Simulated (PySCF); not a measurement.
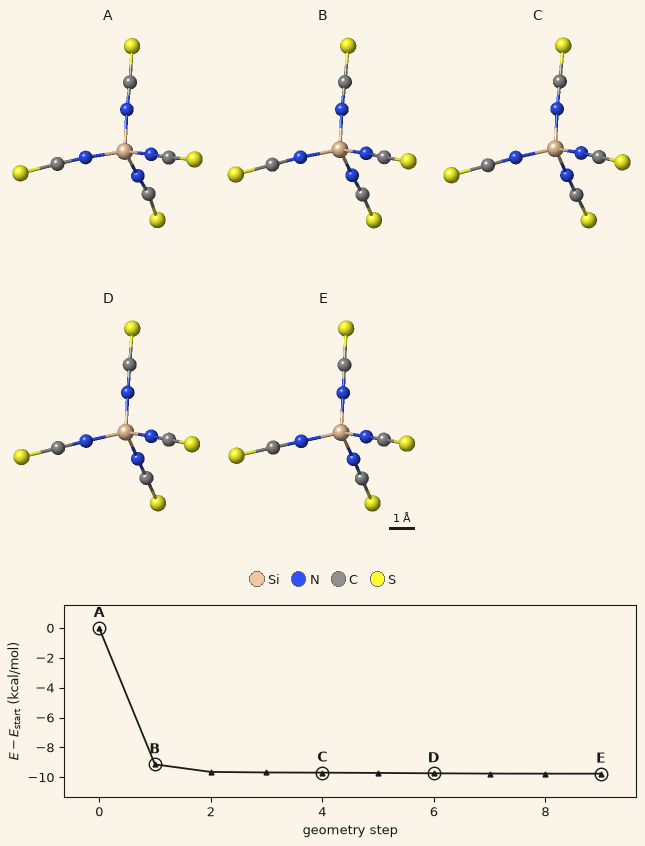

Frames of a relaxation of SiC₄N₄S₄, marked on the history of the run. The picture is a ball-and-stick view, seen from a free direction.

The start comes from GFN2-xTB. Its atoms were then displaced at random by about 0.03 Å.

These are results of PBE0-D3(BJ)/def2-SVP geometry optimisation, gas phase (PySCF), not measurements. 

> Describe the path.

An S atom moves most after the best rigid fit: 0.14 Å. By element the largest moves are S 0.14 Å, Si 0.11 Å, C 0.10 Å, N 0.06 Å. Among the contacts that change: N–Si 1.793 → 1.696 Å, N–Si 1.652 → 1.696 Å, C–N 1.163 → 1.199 Å, C–S 1.537 → 1.566 Å. Bond angles that change, for instance: N–C–S 171.6° → 179.9°, N–C–S 174.9° → 179.9°, Si–N–C 174.7° → 179.6°. The energy falls by 9.76 kcal/mol in 9 geometry steps. The run took 98 s on 2 threads of AMD EPYC 9R45 96-Core Processor (shared host). From step 0 to 1: an S atom moves most (0.09 Å), energy −9.13 kcal/mol. From step 1 to 4: an S atom moves most (0.06 Å), energy −0.55 kcal/mol. From step 4 to 6: an S atom moves most (0.05 Å), energy −0.04 kcal/mol. From step 6 to 9: an S atom moves most (0.06 Å), energy −0.02 kcal/mol.

```
step  E − E(0), kcal/mol
   0                0.00
   1               -9.13
   2               -9.64
   3               -9.68
   4               -9.69
   5               -9.71
   6               -9.73
   7               -9.75
   8               -9.76
   9               -9.76
```
